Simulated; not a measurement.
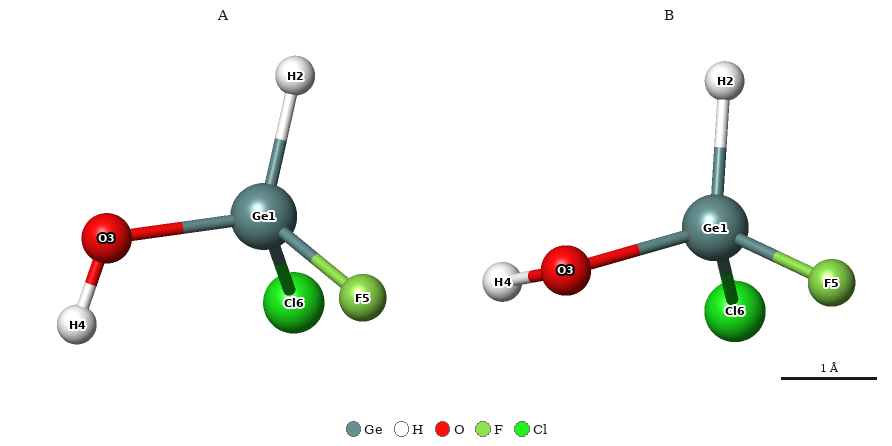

Two geometries of GeH2OClF, drawn at one scale. One is the start of a relaxation, the other its converged end. A ball-and-stick model, seen from a free direction.

Level of theory: RKS PBE0-D4/def2-SVP. Settings: no spin polarisation; force threshold 0.02 eV/Å; at most 40 steps.

**Which one is relaxed?**

Structure A is the relaxed one. The run prepares the start of a later molecular dynamics calculation, from a guessed geometry. H4 moves most after the best rigid fit: 0.63 Å. Largest moves by element: H 0.63 Å, O 0.46 Å, F 0.29 Å, Ge 0.17 Å, Cl 0.10 Å. Among the contacts that change: Ge1–Cl6 2.218 → 2.140 Å, Ge1–F5 1.679 → 1.730 Å, O3–H4 1.010 → 0.965 Å, Ge1–H2 1.550 → 1.520 Å. Among the angles between lasting bonds that change: Ge1–O3–H4 109.5° → 114.0°, F5–Ge1–Cl6 109.5° → 105.1°, H2–Ge1–Cl6 109.5° → 113.2°. Among other motions, groups turn about Ge1–O3 by about 80°. After 8 geometry steps the energy has fallen by 5.64 kcal/mol. The largest force component goes from 2.2 to 0.017 eV/Å.

Cost: the PBE0-D4/def2-SVP relaxation behind this (6 atoms in its input) needed 44 s on one thread of Intel Xeon Platinum 8259CL (Skylake/Cascade Lake), with a peak memory of 0.2 GiB. The host was shared, so the time is rough. The program was a development build.
